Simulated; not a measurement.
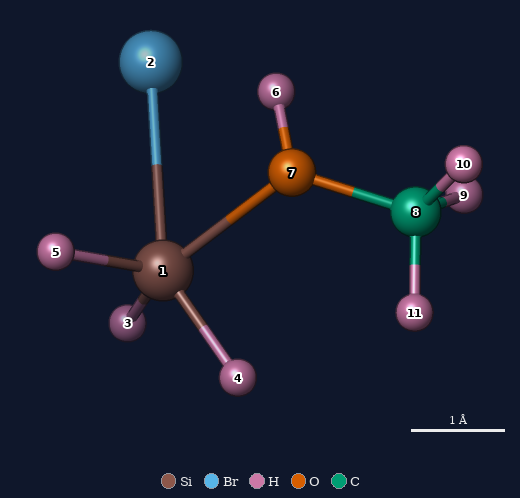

The starting structure (ball-and-stick view, seen at a tilt; atoms are numbered from 1 in the order of the input).

# CH$_{7}$BrOSi: molecular dynamics (part 1 of 3)

System: CH$_{7}$BrOSi.
Method: RKS LDA/def2-SVP.

It belongs to a series of runs on one base structure; here: dynamics from the highest image of the converged band. Figures and captions count atoms from 1; the log counts them from 0 in places.

**Input**
```yaml
crystal:
  periodic: [false, false, false]
  atoms:
    - { symbol: Si, position_ang: [-0.432341, 0.661334, -1.157589] }
    - { symbol: Br, position_ang: [2.043933, 0.409406, -1.643278] }
    - { symbol: H, position_ang: [-0.65184, 0.019598, -2.504566] }
    - { symbol: H, position_ang: [-1.704389, 0.213947, -0.435682] }
    - { symbol: H, position_ang: [-0.458856, 2.156696, -1.201988] }
    - { symbol: H, position_ang: [1.373218, 0.214232, 0.224089] }
    - { symbol: O, position_ang: [0.393255, 0.26822, 0.544357] }
    - { symbol: C, position_ang: [-0.042317, -0.784746, 1.381606] }
    - { symbol: H, position_ang: [0.378117, -1.760693, 1.051883] }
    - { symbol: H, position_ang: [0.25169, -0.576087, 2.43091] }
    - { symbol: H, position_ang: [-1.150471, -0.821907, 1.310158] }
basis:
  gaussian: { orbitals: def2-SVP }
hamiltonian:
  xc: lda
md:
  timestep: 0.5
  n_steps: 200
  ensemble: nve
  temperature: 300.0
  initial_velocities: maxwell_boltzmann
  seed: 5351
```

Run on 2 threads of Arm Neoverse V1, 24 GiB of memory available, shared host.

Launch command:
```bash
dft run input.yaml --threads 2 --pin off --max-ram 3072MiB --backend cpu --events-out ev --progress --plain --runs-dir out
```

**Log**
```
Engine: dft, aarch64-unknown-linux-gnu
Functional definition: SPW92
  exchange = slater_x
  correlation = pw_c
1248 factors; their error is unknown
mean field evaluation 1: about -80949.4767 eV, gradient 4.6e1 eV
mean field evaluation 2: about -80940.8764 eV, gradient 8.0e1 eV
mean field evaluation 4: about -80954.1882 eV, gradient 5.6e0 eV
mean field evaluation 8: about -80954.1472 eV, gradient 1.6e-1 eV
mean field evaluation 16: about -80954.1473 eV, gradient 3.5e-5 eV
mean field -80954.14725723 eV, -2975.0100390114 hartree, gradient 3.5e-5 eV, S^2 0.000000; 0 other end points of the search recorded, 0 dependent functions left out
the calculation of the forces begins
reference -80954.14729207 eV, -2975.0100402916 hartree; 35, 35 occupied and 78, 78 virtual orbitals, 1248 factors
md step     0: t =     0.00 fs  T =   300.0 K  F+E_penalty+E_count = -80954.14725723 eV  E_kin = 0.349002 eV  conserved = -80953.79825523 eV  (26 SCF iters)
these checks for a lower state are left out or cut short: starts, cluster_reference, orbital_swaps, neighbouring_geometries, increment
1248 factors; their error is unknown
mean field -80954.14129605 eV, -2975.0098199420 hartree, gradient 2.0e-5 eV, S^2 0.000000; 0 other end points of the search recorded, 0 dependent functions left out
the calculation of the forces begins
reference -80954.14133092 eV, -2975.0098212235 hartree; 35, 35 occupied and 78, 78 virtual orbitals, 1248 factors
md step     1: t =     0.50 fs  T =   294.9 K  F+E_penalty+E_count = -80954.14129605 eV  E_kin = 0.343111 eV  conserved = -80953.79818536 eV  (29 SCF iters)
[... from here on the SCF iterations and repeated set-up lines of each step are left out, up to the last step ...]
md step     2: t =     1.00 fs  T =   280.7 K  F+E_penalty+E_count = -80954.12452140 eV  E_kin = 0.326518 eV  conserved = -80953.79800333 eV  (29 SCF iters)
md step     3: t =     1.50 fs  T =   259.6 K  F+E_penalty+E_count = -80954.09978568 eV  E_kin = 0.302023 eV  conserved = -80953.79776300 eV  (30 SCF iters)
md step     4: t =     2.00 fs  T =   235.0 K  F+E_penalty+E_count = -80954.07089857 eV  E_kin = 0.273380 eV  conserved = -80953.79751867 eV  (29 SCF iters)
md step     5: t =     2.50 fs  T =   210.1 K  F+E_penalty+E_count = -80954.04173658 eV  E_kin = 0.244416 eV  conserved = -80953.79732010 eV  (30 SCF iters)
md step     6: t =     3.00 fs  T =   187.6 K  F+E_penalty+E_count = -80954.01546361 eV  E_kin = 0.218265 eV  conserved = -80953.79719872 eV  (29 SCF iters)
md step     7: t =     3.50 fs  T =   169.2 K  F+E_penalty+E_count = -80953.99401983 eV  E_kin = 0.196853 eV  conserved = -80953.79716667 eV  (30 SCF iters)
md step     8: t =     4.00 fs  T =   155.3 K  F+E_penalty+E_count = -80953.97792607 eV  E_kin = 0.180710 eV  conserved = -80953.79721656 eV  (29 SCF iters)
md step     9: t =     4.50 fs  T =   145.3 K  F+E_penalty+E_count = -80953.96640370 eV  E_kin = 0.169079 eV  conserved = -80953.79732463 eV  (30 SCF iters)
md step    10: t =     5.00 fs  T =   137.8 K  F+E_penalty+E_count = -80953.95776362 eV  E_kin = 0.160309 eV  conserved = -80953.79745446 eV  (29 SCF iters)
md step    11: t =     5.50 fs  T =   131.0 K  F+E_penalty+E_count = -80953.94999795 eV  E_kin = 0.152436 eV  conserved = -80953.79756214 eV  (29 SCF iters)
md step    12: t =     6.00 fs  T =   123.7 K  F+E_penalty+E_count = -80953.94148265 eV  E_kin = 0.143878 eV  conserved = -80953.79760493 eV  (29 SCF iters)
md step    13: t =     6.50 fs  T =   115.3 K  F+E_penalty+E_count = -80953.93164441 eV  E_kin = 0.134090 eV  conserved = -80953.79755483 eV  (29 SCF iters)
md step    14: t =     7.00 fs  T =   106.5 K  F+E_penalty+E_count = -80953.92136761 eV  E_kin = 0.123951 eV  conserved = -80953.79741619 eV  (29 SCF iters)
md step    15: t =     7.50 fs  T =    99.4 K  F+E_penalty+E_count = -80953.91288152 eV  E_kin = 0.115643 eV  conserved = -80953.79723843 eV  (30 SCF iters)
md step    16: t =     8.00 fs  T =    96.2 K  F+E_penalty+E_count = -80953.90898008 eV  E_kin = 0.111878 eV  conserved = -80953.79710215 eV  (30 SCF iters)
md step    17: t =     8.50 fs  T =    98.6 K  F+E_penalty+E_count = -80953.91177359 eV  E_kin = 0.114691 eV  conserved = -80953.79708272 eV  (28 SCF iters)
md step    18: t =     9.00 fs  T =   106.9 K  F+E_penalty+E_count = -80953.92154162 eV  E_kin = 0.124334 eV  conserved = -80953.79720725 eV  (30 SCF iters)
md step    19: t =     9.50 fs  T =   119.4 K  F+E_penalty+E_count = -80953.93634966 eV  E_kin = 0.138920 eV  conserved = -80953.79742990 eV  (29 SCF iters)
md step    20: t =    10.00 fs  T =   133.3 K  F+E_penalty+E_count = -80953.95273179 eV  E_kin = 0.155072 eV  conserved = -80953.79765952 eV  (29 SCF iters)
md step    21: t =    10.50 fs  T =   145.5 K  F+E_penalty+E_count = -80953.96707727 eV  E_kin = 0.169270 eV  conserved = -80953.79780768 eV  (30 SCF iters)
md step    22: t =    11.00 fs  T =   154.0 K  F+E_penalty+E_count = -80953.97699126 eV  E_kin = 0.179162 eV  conserved = -80953.79782939 eV  (29 SCF iters)
md step    23: t =    11.50 fs  T =   158.4 K  F+E_penalty+E_count = -80953.98201026 eV  E_kin = 0.184274 eV  conserved = -80953.79773581 eV  (30 SCF iters)
md step    24: t =    12.00 fs  T =   159.8 K  F+E_penalty+E_count = -80953.98348170 eV  E_kin = 0.185906 eV  conserved = -80953.79757521 eV  (30 SCF iters)
md step    25: t =    12.50 fs  T =   160.3 K  F+E_penalty+E_count = -80953.98383716 eV  E_kin = 0.186428 eV  conserved = -80953.79740940 eV  (29 SCF iters)
md step    26: t =    13.00 fs  T =   161.9 K  F+E_penalty+E_count = -80953.98564030 eV  E_kin = 0.188350 eV  conserved = -80953.79729037 eV  (29 SCF iters)
md step    27: t =    13.50 fs  T =   166.3 K  F+E_penalty+E_count = -80953.99076255 eV  E_kin = 0.193515 eV  conserved = -80953.79724771 eV  (29 SCF iters)
md step    28: t =    14.00 fs  T =   174.2 K  F+E_penalty+E_count = -80953.99989183 eV  E_kin = 0.202603 eV  conserved = -80953.79728836 eV  (29 SCF iters)
md step    29: t =    14.50 fs  T =   184.8 K  F+E_penalty+E_count = -80954.01241441 eV  E_kin = 0.215016 eV  conserved = -80953.79739826 eV  (30 SCF iters)
md step    30: t =    15.00 fs  T =   196.9 K  F+E_penalty+E_count = -80954.02661778 eV  E_kin = 0.229066 eV  conserved = -80953.79755209 eV  (29 SCF iters)
md step    31: t =    15.50 fs  T =   208.3 K  F+E_penalty+E_count = -80954.04009654 eV  E_kin = 0.242380 eV  conserved = -80953.79771628 eV  (29 SCF iters)
md step    32: t =    16.00 fs  T =   217.0 K  F+E_penalty+E_count = -80954.05027930 eV  E_kin = 0.252423 eV  conserved = -80953.79785661 eV  (30 SCF iters)
md step    33: t =    16.50 fs  T =   221.0 K  F+E_penalty+E_count = -80954.05499967 eV  E_kin = 0.257063 eV  conserved = -80953.79793624 eV  (29 SCF iters)
md step    34: t =    17.00 fs  T =   219.3 K  F+E_penalty+E_count = -80954.05307501 eV  E_kin = 0.255150 eV  conserved = -80953.79792544 eV  (29 SCF iters)
md step    35: t =    17.50 fs  T =   212.3 K  F+E_penalty+E_count = -80954.04477810 eV  E_kin = 0.246970 eV  conserved = -80953.79780848 eV  (29 SCF iters)
md step    36: t =    18.00 fs  T =   201.5 K  F+E_penalty+E_count = -80954.03204127 eV  E_kin = 0.234440 eV  conserved = -80953.79760096 eV  (29 SCF iters)
md step    37: t =    18.50 fs  T =   189.8 K  F+E_penalty+E_count = -80954.01817252 eV  E_kin = 0.220814 eV  conserved = -80953.79735863 eV  (27 SCF iters)
md step    38: t =    19.00 fs  T =   180.4 K  F+E_penalty+E_count = -80954.00698267 eV  E_kin = 0.209820 eV  conserved = -80953.79716239 eV  (30 SCF iters)
md step    39: t =    19.50 fs  T =   175.7 K  F+E_penalty+E_count = -80954.00152818 eV  E_kin = 0.204441 eV  conserved = -80953.79708716 eV  (30 SCF iters)
md step    40: t =    20.00 fs  T =   176.9 K  F+E_penalty+E_count = -80954.00297522 eV  E_kin = 0.205814 eV  conserved = -80953.79716147 eV  (30 SCF iters)
md step    41: t =    20.50 fs  T =   182.9 K  F+E_penalty+E_count = -80954.01017279 eV  E_kin = 0.212823 eV  conserved = -80953.79735008 eV  (30 SCF iters)
md step    42: t =    21.00 fs  T =   191.4 K  F+E_penalty+E_count = -80954.02018378 eV  E_kin = 0.222610 eV  conserved = -80953.79757394 eV  (29 SCF iters)
md step    43: t =    21.50 fs  T =   199.2 K  F+E_penalty+E_count = -80954.02948868 eV  E_kin = 0.231738 eV  conserved = -80953.79775101 eV  (29 SCF iters)
md step    44: t =    22.00 fs  T =   204.1 K  F+E_penalty+E_count = -80954.03525205 eV  E_kin = 0.237421 eV  conserved = -80953.79783147 eV  (29 SCF iters)
md step    45: t =    22.50 fs  T =   204.8 K  F+E_penalty+E_count = -80954.03611475 eV  E_kin = 0.238305 eV  conserved = -80953.79780959 eV  (29 SCF iters)
md step    46: t =    23.00 fs  T =   201.7 K  F+E_penalty+E_count = -80954.03231239 eV  E_kin = 0.234597 eV  conserved = -80953.79771517 eV  (31 SCF iters)
md step    47: t =    23.50 fs  T =   195.7 K  F+E_penalty+E_count = -80954.02524218 eV  E_kin = 0.227650 eV  conserved = -80953.79759256 eV  (29 SCF iters)
md step    48: t =    24.00 fs  T =   188.5 K  F+E_penalty+E_count = -80954.01677404 eV  E_kin = 0.219289 eV  conserved = -80953.79748532 eV  (30 SCF iters)
md step    49: t =    24.50 fs  T =   181.5 K  F+E_penalty+E_count = -80954.00858209 eV  E_kin = 0.211162 eV  conserved = -80953.79742004 eV  (30 SCF iters)
md step    50: t =    25.00 fs  T =   175.6 K  F+E_penalty+E_count = -80954.00170405 eV  E_kin = 0.204299 eV  conserved = -80953.79740553 eV  (30 SCF iters)
md step    51: t =    25.50 fs  T =   171.0 K  F+E_penalty+E_count = -80953.99638459 eV  E_kin = 0.198949 eV  conserved = -80953.79743572 eV  (31 SCF iters)
md step    52: t =    26.00 fs  T =   167.3 K  F+E_penalty+E_count = -80953.99216484 eV  E_kin = 0.194670 eV  conserved = -80953.79749452 eV  (31 SCF iters)
md step    53: t =    26.50 fs  T =   163.8 K  F+E_penalty+E_count = -80953.98813140 eV  E_kin = 0.190570 eV  conserved = -80953.79756128 eV  (31 SCF iters)
md step    54: t =    27.00 fs  T =   159.6 K  F+E_penalty+E_count = -80953.98324539 eV  E_kin = 0.185630 eV  conserved = -80953.79761540 eV  (30 SCF iters)
md step    55: t =    27.50 fs  T =   153.9 K  F+E_penalty+E_count = -80953.97670101 eV  E_kin = 0.179068 eV  conserved = -80953.79763300 eV  (29 SCF iters)
md step    56: t =    28.00 fs  T =   146.7 K  F+E_penalty+E_count = -80953.96830242 eV  E_kin = 0.170710 eV  conserved = -80953.79759281 eV  (28 SCF iters)
md step    57: t =    28.50 fs  T =   138.7 K  F+E_penalty+E_count = -80953.95878771 eV  E_kin = 0.161303 eV  conserved = -80953.79748431 eV  (30 SCF iters)
md step    58: t =    29.00 fs  T =   131.2 K  F+E_penalty+E_count = -80953.94996274 eV  E_kin = 0.152642 eV  conserved = -80953.79732083 eV  (30 SCF iters)
md step    59: t =    29.50 fs  T =   126.6 K  F+E_penalty+E_count = -80953.94445236 eV  E_kin = 0.147303 eV  conserved = -80953.79714905 eV  (30 SCF iters)
md step    60: t =    30.00 fs  T =   127.1 K  F+E_penalty+E_count = -80953.94495705 eV  E_kin = 0.147918 eV  conserved = -80953.79703878 eV  (29 SCF iters)
md step    61: t =    30.50 fs  T =   134.2 K  F+E_penalty+E_count = -80953.95317487 eV  E_kin = 0.156122 eV  conserved = -80953.79705288 eV  (30 SCF iters)
md step    62: t =    31.00 fs  T =   147.5 K  F+E_penalty+E_count = -80953.96885802 eV  E_kin = 0.171649 eV  conserved = -80953.79720866 eV  (30 SCF iters)
md step    63: t =    31.50 fs  T =   165.1 K  F+E_penalty+E_count = -80953.98957096 eV  E_kin = 0.192110 eV  conserved = -80953.79746088 eV  (30 SCF iters)
md step    64: t =    32.00 fs  T =   183.7 K  F+E_penalty+E_count = -80954.01139862 eV  E_kin = 0.213681 eV  conserved = -80953.79771766 eV  (30 SCF iters)
md step    65: t =    32.50 fs  T =   199.8 K  F+E_penalty+E_count = -80954.03032531 eV  E_kin = 0.232435 eV  conserved = -80953.79789078 eV  (29 SCF iters)
md step    66: t =    33.00 fs  T =   211.2 K  F+E_penalty+E_count = -80954.04360084 eV  E_kin = 0.245668 eV  conserved = -80953.79793309 eV  (29 SCF iters)
md step    67: t =    33.50 fs  T =   217.2 K  F+E_penalty+E_count = -80954.05049396 eV  E_kin = 0.252643 eV  conserved = -80953.79785062 eV  (30 SCF iters)
md step    68: t =    34.00 fs  T =   218.8 K  F+E_penalty+E_count = -80954.05221174 eV  E_kin = 0.254518 eV  conserved = -80953.79769332 eV  (30 SCF iters)
md step    69: t =    34.50 fs  T =   218.0 K  F+E_penalty+E_count = -80954.05115939 eV  E_kin = 0.253635 eV  conserved = -80953.79752401 eV  (30 SCF iters)
md step    70: t =    35.00 fs  T =   217.1 K  F+E_penalty+E_count = -80954.04996816 eV  E_kin = 0.252573 eV  conserved = -80953.79739544 eV  (29 SCF iters)
md step    71: t =    35.50 fs  T =   217.8 K  F+E_penalty+E_count = -80954.05067757 eV  E_kin = 0.253344 eV  conserved = -80953.79733309 eV  (30 SCF iters)
md step    72: t =    36.00 fs  T =   220.9 K  F+E_penalty+E_count = -80954.05430522 eV  E_kin = 0.256967 eV  conserved = -80953.79733789 eV  (28 SCF iters)
md step    73: t =    36.50 fs  T =   226.4 K  F+E_penalty+E_count = -80954.06080226 eV  E_kin = 0.263407 eV  conserved = -80953.79739565 eV  (29 SCF iters)
md step    74: t =    37.00 fs  T =   233.6 K  F+E_penalty+E_count = -80954.06926277 eV  E_kin = 0.271776 eV  conserved = -80953.79748650 eV  (30 SCF iters)
md step    75: t =    37.50 fs  T =   241.2 K  F+E_penalty+E_count = -80954.07823910 eV  E_kin = 0.280649 eV  conserved = -80953.79759039 eV  (27 SCF iters)
md step    76: t =    38.00 fs  T =   247.9 K  F+E_penalty+E_count = -80954.08608003 eV  E_kin = 0.288395 eV  conserved = -80953.79768526 eV  (30 SCF iters)
md step    77: t =    38.50 fs  T =   252.3 K  F+E_penalty+E_count = -80954.09129413 eV  E_kin = 0.293547 eV  conserved = -80953.79774678 eV  (30 SCF iters)
md step    78: t =    39.00 fs  T =   253.7 K  F+E_penalty+E_count = -80954.09294580 eV  E_kin = 0.295196 eV  conserved = -80953.79774971 eV  (30 SCF iters)
md step    79: t =    39.50 fs  T =   252.2 K  F+E_penalty+E_count = -80954.09103774 eV  E_kin = 0.293358 eV  conserved = -80953.79767993 eV  (30 SCF iters)
md step    80: t =    40.00 fs  T =   248.6 K  F+E_penalty+E_count = -80954.08671610 eV  E_kin = 0.289171 eV  conserved = -80953.79754555 eV  (30 SCF iters)
md step    81: t =    40.50 fs  T =   244.7 K  F+E_penalty+E_count = -80954.08210523 eV  E_kin = 0.284719 eV  conserved = -80953.79738621 eV  (30 SCF iters)
md step    82: t =    41.00 fs  T =   242.8 K  F+E_penalty+E_count = -80954.07967155 eV  E_kin = 0.282408 eV  conserved = -80953.79726366 eV  (31 SCF iters)
md step    83: t =    41.50 fs  T =   244.2 K  F+E_penalty+E_count = -80954.08128667 eV  E_kin = 0.284056 eV  conserved = -80953.79723043 eV  (30 SCF iters)
md step    84: t =    42.00 fs  T =   249.4 K  F+E_penalty+E_count = -80954.08743465 eV  E_kin = 0.290135 eV  conserved = -80953.79729919 eV  (30 SCF iters)
md step    85: t =    42.50 fs  T =   257.5 K  F+E_penalty+E_count = -80954.09701905 eV  E_kin = 0.299584 eV  conserved = -80953.79743474 eV  (29 SCF iters)
md step    86: t =    43.00 fs  T =   266.8 K  F+E_penalty+E_count = -80954.10790364 eV  E_kin = 0.310332 eV  conserved = -80953.79757209 eV  (30 SCF iters)
md step    87: t =    43.50 fs  T =   275.3 K  F+E_penalty+E_count = -80954.11789543 eV  E_kin = 0.320243 eV  conserved = -80953.79765253 eV  (29 SCF iters)
md step    88: t =    44.00 fs  T =   281.9 K  F+E_penalty+E_count = -80954.12564584 eV  E_kin = 0.327994 eV  conserved = -80953.79765191 eV  (29 SCF iters)
md step    89: t =    44.50 fs  T =   286.7 K  F+E_penalty+E_count = -80954.13105726 eV  E_kin = 0.333475 eV  conserved = -80953.79758256 eV  (29 SCF iters)
```

Cost: the LDA/def2-SVP dynamics run behind this (11 atoms in its input) took 4.7 min on 2 threads of Arm Neoverse V1. The machine was shared, and the program was a development build.
